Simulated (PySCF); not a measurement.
## Geometry relaxation of CH₅ClSi₂

System: CH₅ClSi₂, multiplicity 3.
Method: PBE0-D3(BJ)/def2-SVP geometry optimisation, gas phase (PySCF 2.14.0).

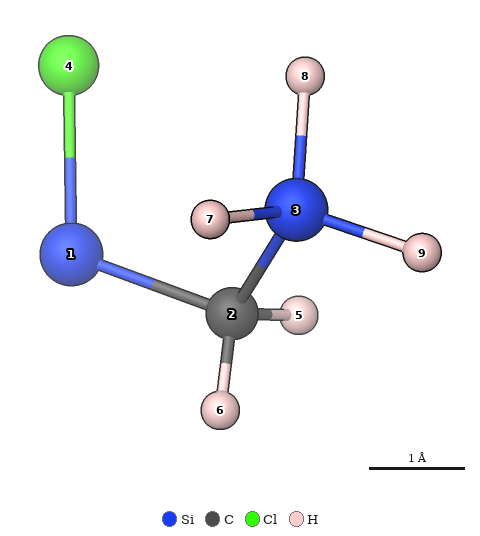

The input geometry (ball-and-stick view, seen at a tilt; atoms are numbered from 1 in the order of the input). Bond lengths as drawn: Cl–Si 2.11 Å, C–H 1.08 to 1.10 Å, C–Si 1.90 Å and H–Si 1.45 to 1.48 Å.

### Summary

```tsv
quantity	value
outcome	converged
total energy	−1079.456336 hartree
⟨S²⟩	2.002
dipole moment	2.04 D
point group	C1
hardware	1 CPU thread, shared host
wall time	80 s
peak memory	0.48 GiB
```

### The input
```
{"job": {"xc": "PBE0", "basis": "def2-SVP", "d3": "d3bj", "grid": 2, "kind": "geom", "shake": 0.01}, "charge": 0, "multiplicity": 3}
Si    -1.621024     0.871052     0.886552
C     -0.796465    -0.499608    -0.136983
Si     1.092313    -0.363696    -0.060969
Cl    -1.117416     2.839976     0.323753
H     -1.139110    -0.436621    -1.176892
H     -1.132844    -1.446652     0.252872
H      1.526610    -0.580815     1.335908
H      1.532368     0.967964    -0.525910
H      1.699816    -1.374746    -0.906881
```

The first line tells a small driver script what to run in PySCF; the rest is the geometry in Å.

Launched with:
```bash
OMP_NUM_THREADS=1 python <driver script> task.json out
```

### Output
```
step   0  E = -1079.45407459  max force = 0.016152
step   1  E = -1079.45565659  max force = 0.008321
step   2  E = -1079.45595522  max force = 0.002025
step   3  E = -1079.45602125  max force = 0.000624
step   4  E = -1079.45604536  max force = 0.000989
step   5  E = -1079.45608252  max force = 0.000670
step   6  E = -1079.45613889  max force = 0.001190
step   7  E = -1079.45547839  max force = 0.006150
step   8  E = -1079.45618639  max force = 0.003334
step   9  E = -1079.45624343  max force = 0.001880
step  10  E = -1079.45627443  max force = 0.001583
step  11  E = -1079.45632630  max force = 0.000405
step  12  E = -1079.45633580  max force = 0.000247
optimisation converged
```

### Trajectory as extended XYZ (Å, eV, eV/Å), 11 of the 13 frames kept, from step=0 to step=12
```
9
Properties=species:S:1:pos:R:3:forces:R:3 step=0 energy=-29373.44151
Si   -1.6210    0.8710    0.8865    0.0718   0.4008  -0.2051
C    -0.7965   -0.4996   -0.1370    0.3855   0.8306  -0.1866
Si    1.0923   -0.3637   -0.0610   -0.4874   0.3061   0.3999
Cl   -1.1174    2.8400    0.3237   -0.1071  -0.4405   0.1491
H    -1.1391   -0.4366   -1.1769   -0.1539   0.0712  -0.2029
H    -1.1328   -1.4466    0.2529   -0.2041  -0.7754   0.3905
H     1.5266   -0.5808    1.3359    0.0994  -0.0067   0.2553
H     1.5324    0.9680   -0.5259    0.0408   0.2485  -0.0617
H     1.6998   -1.3747   -0.9069    0.3548  -0.6345  -0.5385
9
Properties=species:S:1:pos:R:3:forces:R:3 step=1 energy=-29373.48456
Si   -1.7626    0.7906    0.7737   -0.1167  -0.4279   0.0634
C    -0.7716   -0.4825   -0.2203   -0.1185  -0.0662   0.0151
Si    1.1053   -0.3260   -0.0445   -0.0262   0.0960  -0.0456
Cl   -1.1814    2.7577    0.6442    0.1522   0.4101  -0.0341
H    -1.0710   -0.4229   -1.2819    0.0488  -0.0088   0.0182
H    -1.0898   -1.4744    0.1513    0.0467   0.0587  -0.0165
H     1.5229   -0.5243    1.3748   -0.0456  -0.0083   0.0011
H     1.5438    1.0258   -0.5034    0.0108  -0.0341   0.0066
H     1.7486   -1.3665   -0.9030    0.0486  -0.0195  -0.0081
9
Properties=species:S:1:pos:R:3:forces:R:3 step=2 energy=-29373.49269
Si   -1.7588    0.7818    0.7803   -0.0325  -0.1041   0.0199
C    -0.7781   -0.4907   -0.2231   -0.0624  -0.0201  -0.0251
Si    1.0972   -0.3190   -0.0511    0.0169   0.0402  -0.0001
Cl   -1.1457    2.7585    0.6518    0.0518   0.0957  -0.0058
H    -1.0756   -0.4337   -1.2844   -0.0006   0.0007   0.0008
H    -1.0862   -1.4827    0.1508    0.0270   0.0035   0.0038
H     1.4965   -0.5123    1.3735   -0.0121  -0.0056   0.0092
H     1.5327    1.0327   -0.5078    0.0044  -0.0105  -0.0064
H     1.7624   -1.3573   -0.8990    0.0076   0.0003   0.0038
9
Properties=species:S:1:pos:R:3:forces:R:3 step=4 energy=-29373.49514
Si   -1.7581    0.7718    0.7785    0.0039   0.0509  -0.0117
C    -0.7887   -0.5014   -0.2341    0.0041  -0.0009  -0.0128
Si    1.0860   -0.3045   -0.0558    0.0049   0.0017   0.0089
Cl   -1.0810    2.7397    0.6812   -0.0113  -0.0456   0.0130
H    -1.0893   -0.4499   -1.2945   -0.0088   0.0017   0.0042
H    -1.0787   -1.4953    0.1472    0.0099  -0.0080   0.0023
H     1.4663   -0.4810    1.3766    0.0020   0.0037  -0.0014
H     1.5149    1.0438   -0.5251    0.0007  -0.0007  -0.0057
H     1.7729   -1.3458   -0.8831   -0.0056  -0.0027   0.0033
9
Properties=species:S:1:pos:R:3:forces:R:3 step=5 energy=-29373.49615
Si   -1.7652    0.7677    0.7670    0.0043   0.0340  -0.0236
C    -0.7941   -0.5066   -0.2445    0.0226   0.0124   0.0238
Si    1.0796   -0.2939   -0.0587   -0.0101  -0.0129  -0.0084
Cl   -1.0404    2.7206    0.7216   -0.0159  -0.0345   0.0140
H    -1.0953   -0.4627   -1.3047   -0.0017  -0.0001  -0.0011
H    -1.0715   -1.5014    0.1439   -0.0014  -0.0040  -0.0035
H     1.4489   -0.4469    1.3792    0.0060   0.0078  -0.0012
H     1.5068    1.0470   -0.5493    0.0006   0.0018  -0.0034
H     1.7756   -1.3464   -0.8635   -0.0044  -0.0046   0.0034
9
Properties=species:S:1:pos:R:3:forces:R:3 step=6 energy=-29373.49769
Si   -1.7806    0.7645    0.7420   -0.0014  -0.0053  -0.0334
C    -0.7997   -0.5117   -0.2596    0.0306   0.0247   0.0612
Si    1.0718   -0.2797   -0.0633   -0.0226  -0.0240  -0.0250
Cl   -0.9913    2.6911    0.7933   -0.0066  -0.0052   0.0166
H    -1.0976   -0.4816   -1.3209    0.0074  -0.0015  -0.0073
H    -1.0623   -1.5064    0.1395   -0.0130   0.0005  -0.0121
H     1.4272   -0.3895    1.3818    0.0092   0.0112  -0.0015
H     1.5000    1.0455   -0.5930   -0.0013   0.0046  -0.0018
H     1.7769   -1.3550   -0.8290   -0.0024  -0.0050   0.0032
9
Properties=species:S:1:pos:R:3:forces:R:3 step=7 energy=-29373.47971
Si   -1.8459    0.8038    0.5505   -0.0737  -0.1624  -0.1718
C    -0.8240   -0.5171   -0.3588    0.1075   0.0594   0.3162
Si    1.0338   -0.1983   -0.1032   -0.0589  -0.1357  -0.0414
Cl   -0.7783    2.4164    1.3115    0.0451   0.1595   0.0464
H    -1.0888   -0.5845   -1.4249    0.0144   0.0272  -0.0198
H    -1.0208   -1.4913    0.1215   -0.0843  -0.0059  -0.0934
H     1.2908   -0.0003    1.3521    0.0578  -0.0084  -0.0314
H     1.5151    0.9685   -0.8918   -0.0306   0.0663   0.0110
H     1.7624   -1.4198   -0.5659    0.0227   0.0000  -0.0158
9
Properties=species:S:1:pos:R:3:forces:R:3 step=8 energy=-29373.49898
Si   -1.8243    0.7719    0.6482   -0.0352  -0.1103  -0.0812
C    -0.8137   -0.5194   -0.3088    0.0478   0.0369   0.1715
Si    1.0503   -0.2374   -0.0815   -0.0489  -0.0549  -0.0456
Cl   -0.8633    2.5716    1.0511    0.0368   0.0829   0.0194
H    -1.0941   -0.5373   -1.3740    0.0215   0.0067  -0.0163
H    -1.0394   -1.5076    0.1278   -0.0417   0.0058  -0.0464
H     1.3603   -0.1943    1.3769    0.0245   0.0115  -0.0073
H     1.4953    1.0196   -0.7447   -0.0126   0.0239   0.0054
H     1.7733   -1.3898   -0.7039    0.0077  -0.0025   0.0007
9
Properties=species:S:1:pos:R:3:forces:R:3 step=10 energy=-29373.50137
Si   -1.8223    0.7689    0.6655   -0.0322  -0.0814  -0.0324
C    -0.8051   -0.5170   -0.2865    0.0091   0.0134   0.0787
Si    1.0604   -0.2544   -0.0716   -0.0185  -0.0125  -0.0347
Cl   -0.9222    2.6189    0.9666    0.0322   0.0634   0.0128
H    -1.0815   -0.5179   -1.3536    0.0216  -0.0021  -0.0138
H    -1.0518   -1.5084    0.1308   -0.0175   0.0083  -0.0179
H     1.4001   -0.2557    1.3808    0.0052   0.0081   0.0017
H     1.4931    1.0275   -0.6965   -0.0057   0.0028   0.0036
H     1.7736   -1.3845   -0.7445    0.0057   0.0001   0.0021
9
Properties=species:S:1:pos:R:3:forces:R:3 step=11 energy=-29373.50279
Si   -1.8447    0.7690    0.6237   -0.0094  -0.0106  -0.0031
C    -0.8027   -0.5229   -0.2883   -0.0108  -0.0102   0.0021
Si    1.0586   -0.2455   -0.0697    0.0086   0.0045   0.0046
Cl   -0.9195    2.5936    1.0146    0.0121   0.0208   0.0042
H    -1.0566   -0.5349   -1.3614    0.0060  -0.0048  -0.0037
H    -1.0534   -1.5125    0.1294   -0.0027  -0.0019  -0.0012
H     1.4012   -0.2026    1.3815   -0.0011  -0.0001  -0.0002
H     1.4820    1.0224   -0.7286   -0.0037   0.0008  -0.0017
H     1.7794   -1.3894   -0.7102    0.0011   0.0015  -0.0009
9
Properties=species:S:1:pos:R:3:forces:R:3 step=12 energy=-29373.50305
Si   -1.8500    0.7714    0.6075    0.0041   0.0127  -0.0003
C    -0.8038   -0.5265   -0.2912   -0.0062  -0.0117  -0.0066
Si    1.0562   -0.2407   -0.0695    0.0072   0.0050   0.0081
Cl   -0.9075    2.5808    1.0367   -0.0010  -0.0035  -0.0003
H    -1.0504   -0.5448   -1.3661   -0.0004  -0.0021   0.0005
H    -1.0539   -1.5149    0.1296   -0.0005  -0.0001   0.0024
H     1.3956   -0.1789    1.3817   -0.0002  -0.0020  -0.0010
H     1.4757    1.0206   -0.7434   -0.0022   0.0007  -0.0012
H     1.7824   -1.3897   -0.6945   -0.0007   0.0010  -0.0015
```

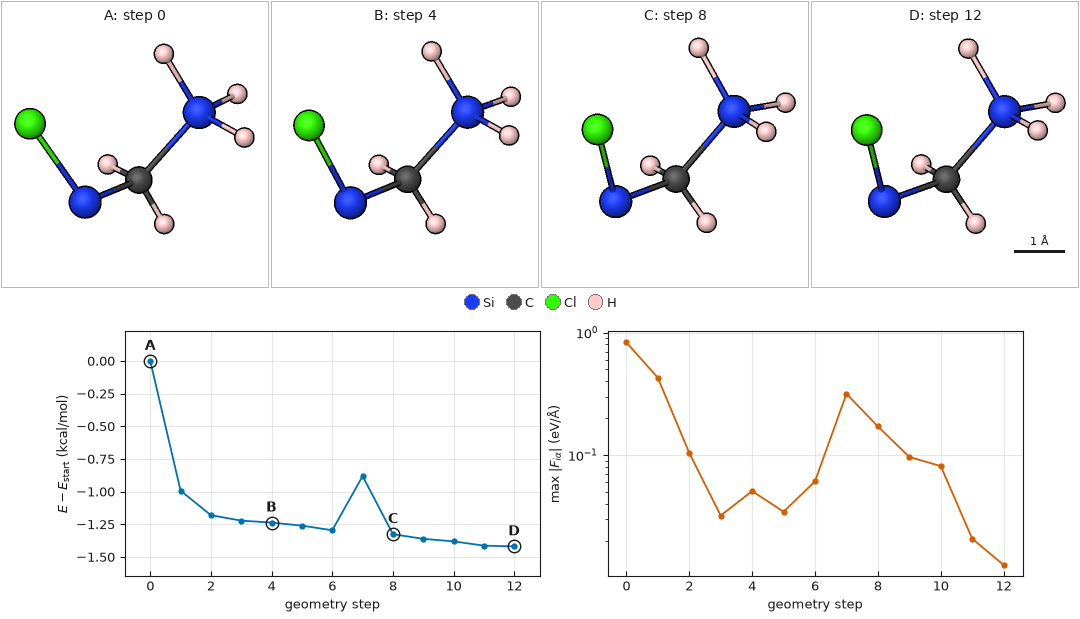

Frames of the relaxation (ball-and-stick view, seen at a tilt) above the curves, on which the letters mark them (steps are counted from 0).

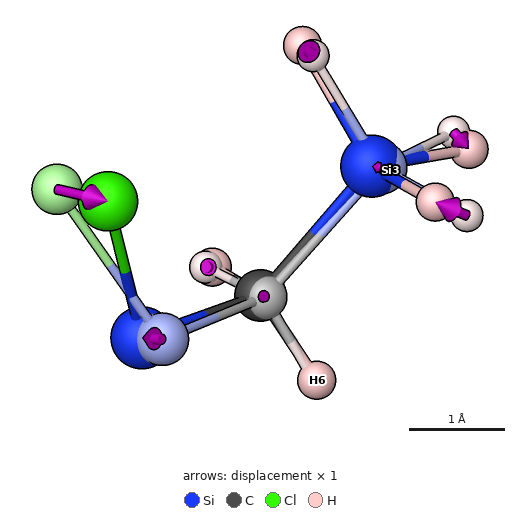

Start (faint) and end (solid) with the displacements as pink arrows, at true length (ball-and-stick view, seen at a tilt). The two geometries are laid on each other by the best rigid fit. Cl4 moves most after the best rigid fit: 0.69 Å. By element the largest moves are Cl 0.69 Å, H 0.44 Å, Si 0.32 Å, C 0.10 Å. Among the contacts that change: Si3–H9 1.452 → 1.496 Å, C2–H6 1.078 → 1.103 Å, Si1–Cl4 2.109 → 2.085 Å, Si3–H7 1.479 → 1.492 Å. Among the angles that change: Si3–C2–H6 111.1° → 108.2°. After 12 geometry steps the energy has fallen by 1.42 kcal/mol. Largest force component: 0.83 eV/Å at the start, 0.013 eV/Å at the end. (Atoms are counted from 1 in the order of the input.)

Hardware: one thread of Arm Neoverse V1. The machine was shared with other jobs.
